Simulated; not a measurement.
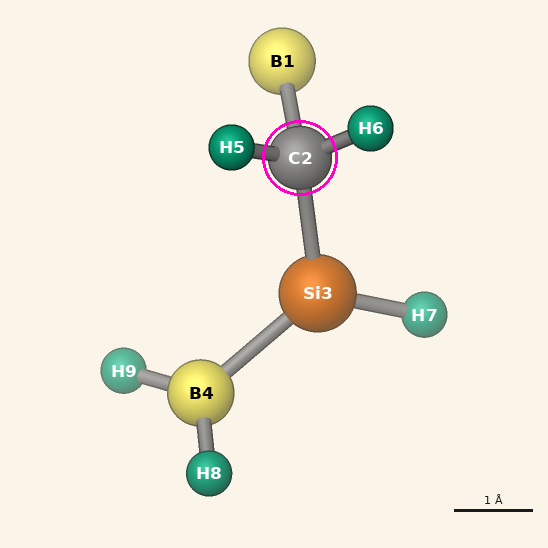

Orthographic view. Depth is shown by fading: the farther an atom, the more it takes the colour of the background. Charge +1, singlet. Computed geometry: PBE-D4/def2-SVP optimisation. No frequency run is at hand to confirm it as a minimum.

### Which atoms are bonded to the circled atom?

The circled atom is C2; it is bonded to B1, Si3, H5, H6.

### Which two atoms are farthest apart in space?

B1 and H8, 5.51 Å.

### What is the shortest path along bonds from the circled atom to H8?

C2–Si3–B4–H8, 3 bonds; through space the two are 4.26 Å apart.

Run time: the run behind this (9 atoms in its input) took 33 s of wall time on 2 threads of Arm Neoverse V1. The host was shared with other jobs. The program was a development build.
